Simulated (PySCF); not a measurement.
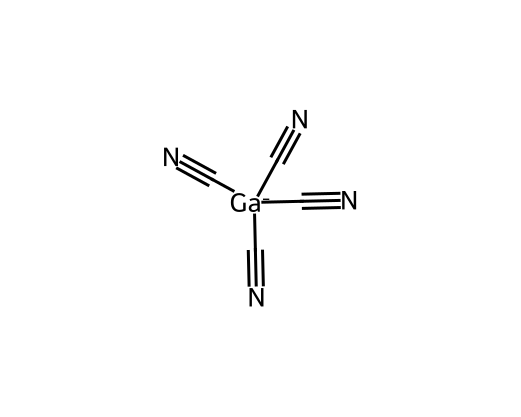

The picture comes from a calculation with PySCF.

A structural formula. State: charge −1, singlet.

Give its SMILES.

N#[C][Ga-]([C]#N)([C]#N)[C]#N

What is the molecular formula?

C4GaN4, charge -1.

The PBE0-D3(BJ)/def2-SVP geometry optimisation behind this (9 atoms in its input) needed 78 s on one thread of Intel Xeon 6975P-C, with a peak memory of 0.53 GiB. The host was shared with other jobs, which can slow a run.
